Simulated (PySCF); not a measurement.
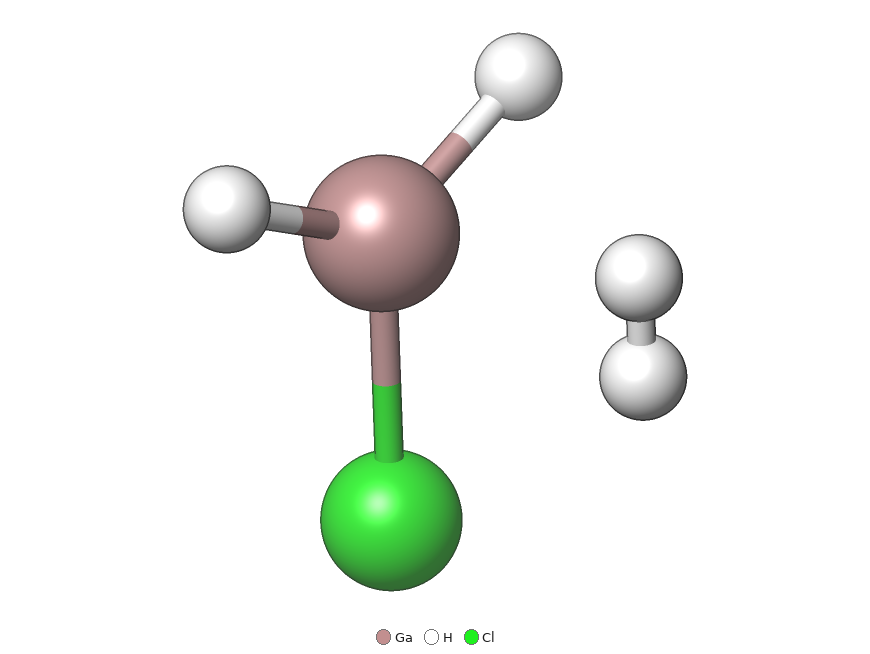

Source: calculation with PySCF.

A ball-and-stick model of a molecule. Every bond is drawn as one stick, whatever its order.

**Which formula does it have?**

ClGaH₄, 6 atoms: 1 chlorine, 1 gallium and 4 hydrogen. Judged by distances it falls into 2 fragments: ClGaH2, H2.

**How many bonds of each kind are drawn?**

2 Ga–H, 1 H–H, 1 Cl–Ga. Sticks follow a distance rule.

A run of the PBE0-D4/def2-TZVP calculation behind this (6 atoms in its input) needed 52 s of wall time on 4 threads of AMD EPYC 9B14. The host was shared with other jobs, which can slow a run.
